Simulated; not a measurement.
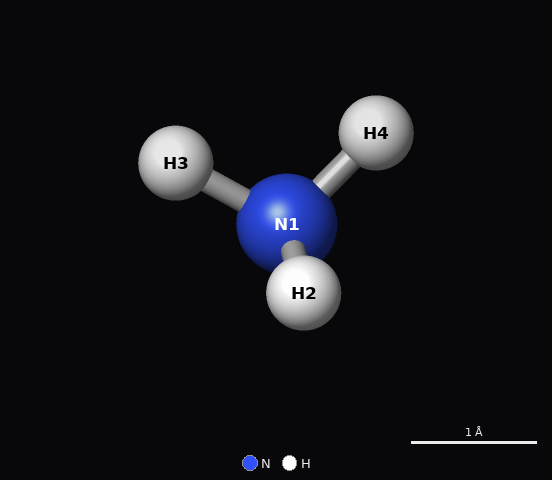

Source: calculation with the program.

The view is orthographic, and the bar gives the scale. Geometry: a fixed input geometry, not necessarily a minimum.

Write Cartesian coordinates in Å in the frame of the picture: x to the right, y up, z towards the viewer, origin at the mean of the atomic positions.

```xyz
4
NH3
N    0.01  -0.17  -0.25
H    0.14  -0.72   0.59
H   -0.88   0.32  -0.12
H    0.72   0.56  -0.22
```
